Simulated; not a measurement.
BHO···H$_{2}$

Input file:

```
crystal:
  periodic: [false, false, false]
  atoms:
    - { symbol: B, position_ang: [-0.039364, 0.21202, -0.894987] }
    - { symbol: H, position_ang: [0.203174, -0.036421, 1.541095] }
    - { symbol: O, position_ang: [-0.498904, -0.90757, -1.020348] }
    - { symbol: H, position_ang: [-0.067827, -0.575016, 1.193818] }
    - { symbol: H, position_ang: [0.402921, 1.306987, -0.819579] }
magnetization:
  spin_polarized: true
basis:
  gaussian: { orbitals: "6-31G*" }
hamiltonian:
  xc: pbe
  dispersion: d4
relax:
  f_tol: 0.03
  max_steps: 50
output:
  orbitals: {}
```

Run with:

```sh
dft run input.yaml --threads 1 --pin off --max-ram 2048MiB --backend cpu --events-out ev --progress --plain --runs-dir out
```

The fields are those of the relaxed geometry.

Level of theory: UKS PBE-D4/6-31G*.

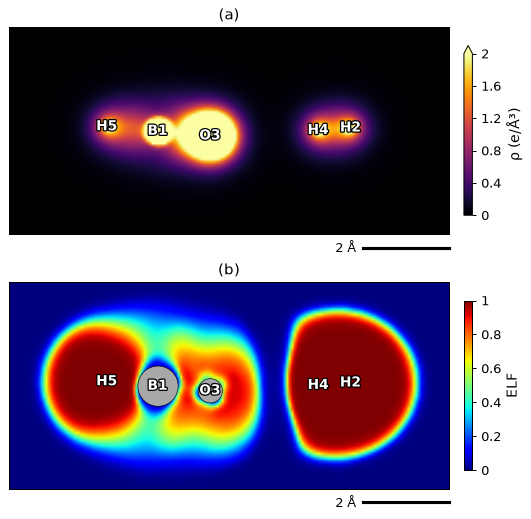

Figure 1. (a) electron density; (b) ELF on the molecular plane. Grey discs cover the atomic cores in the ELF map.

**What do the fields say about this system?**

- The plane passes through B, H and O nuclei.
- O3···H4 (2.51 Å): the density falls to about 0.05 e/Å³ on the way; the ELF dips to about 0 between them; a non-bonded, intermolecular contact.
- B–O (1.22 Å): ρ is about 2.9 e/Å³ halfway; the ELF peaks at about 0.85 between the atoms: a polar covalent bond.
- H–H (0.75 Å): the density is about 1.6 e/Å³ at the midpoint; the ELF peaks at about 1 between the atoms.
- B–H (1.18 Å): ρ at the midpoint is about 1.3 e/Å³; the ELF climbs to about 1 towards the hydrogen, as it does in any bond to H: an ordinary covalent bond to hydrogen.
- The ELF also peaks beside O3, away from the bonds: lone-pair regions.

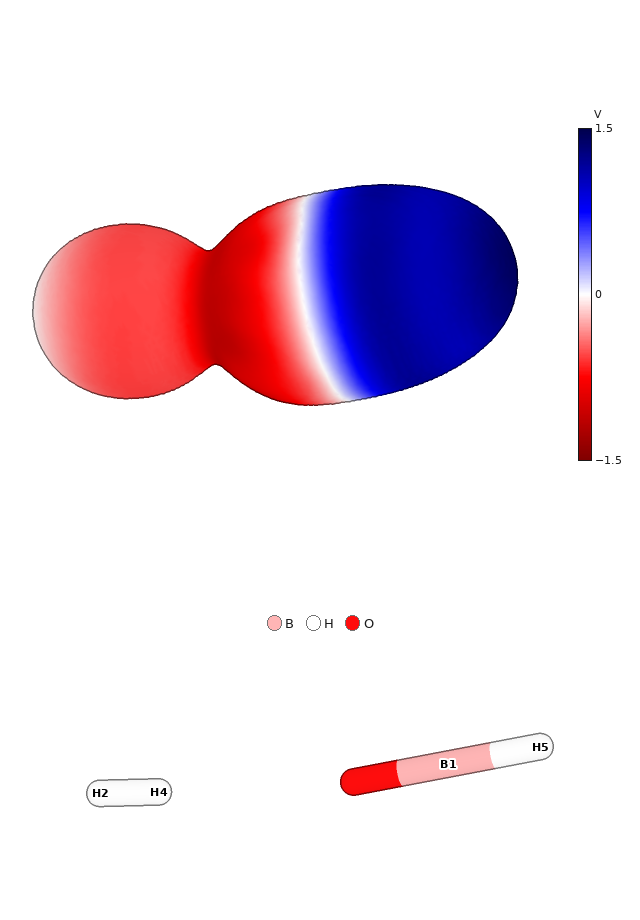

Figure 2. The molecular electrostatic potential painted on the density surface at 0.002 e/bohr³, seen at a tilt; red is negative and blue positive. The bare structure is drawn below in the same view.

**Describe the electrostatic potential map.**

The most negative region (about −1.1 V) lies over O3, the most positive (about +1.4 V) over H5. O3 is a likely acceptor of a hydrogen bond.

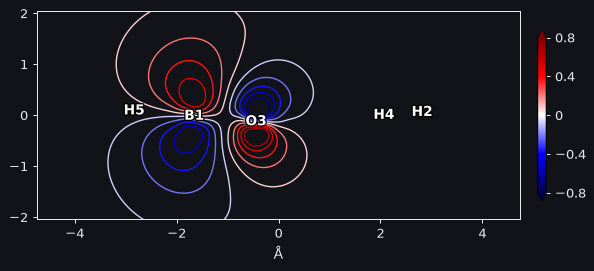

Figure 3. The LUMO on the molecular plane (values in Å⁻³ᐟ²; the overall sign is arbitrary).

**What is the character of this orbital?**

It lies mainly on B1 (about 65 %), O3 (about 25 %) and H5 (about 10 %); π-antibonding (π*) across B1–O3. Its energy is −0.56 eV.

Timing: the PBE-D4/6-31G* relaxation behind this (5 atoms in its input) took 58 s on one thread (processor not recorded). The program was a development build.
